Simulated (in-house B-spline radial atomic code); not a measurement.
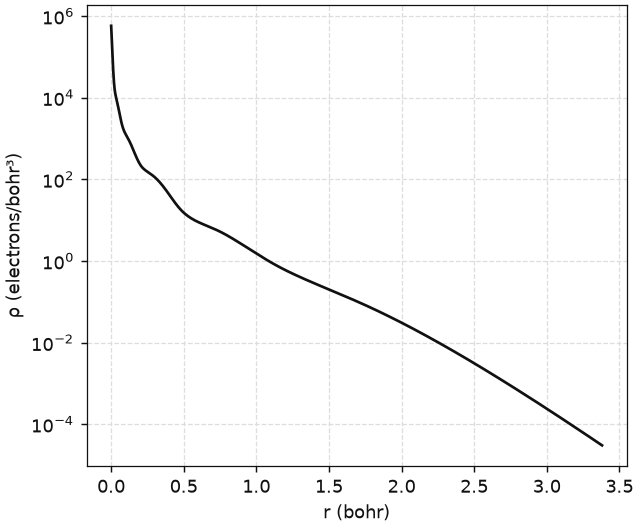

System: the Pu¹¹⁺ ion, configuration [Xe] 4f14 5d10 5f1 6s2 6p2 (high spin). All numbers are computed, not measured: non-relativistic LDA (Slater, VWN5), spin-polarised, spherical fractional occupations, point nucleus, basis-set limit (an in-house B-spline radial code).

```
Z = 94
electrons = 83.0
configuration = [Xe] 4f14 5d10 5f1 6s2 6p2
hamiltonian = nr
method = lda,vwn
spin_polarised = True
```

The run was one of a batch (task.json lists them), launched with:
```bash
python run_scf.py task.json out
```

The plot shows the electron density ρ(r) on a logarithmic scale.

Read the plot.

The density falls from 580000 electrons/bohr³ at the inner end (r = 0.00021 bohr) to 0.001 at r = 2.73 bohr, a common measure of the size of an atom or ion. At the nucleus d ln ρ/dr is −190 per bohr, near the cusp value −2Z = −188. The steps in the slope mark the shells; the radial density has its minima at 0.020, 0.082 and 0.21 bohr.

Cost: the run behind this took 0.47 s (wall time) on one thread (processor not recorded).
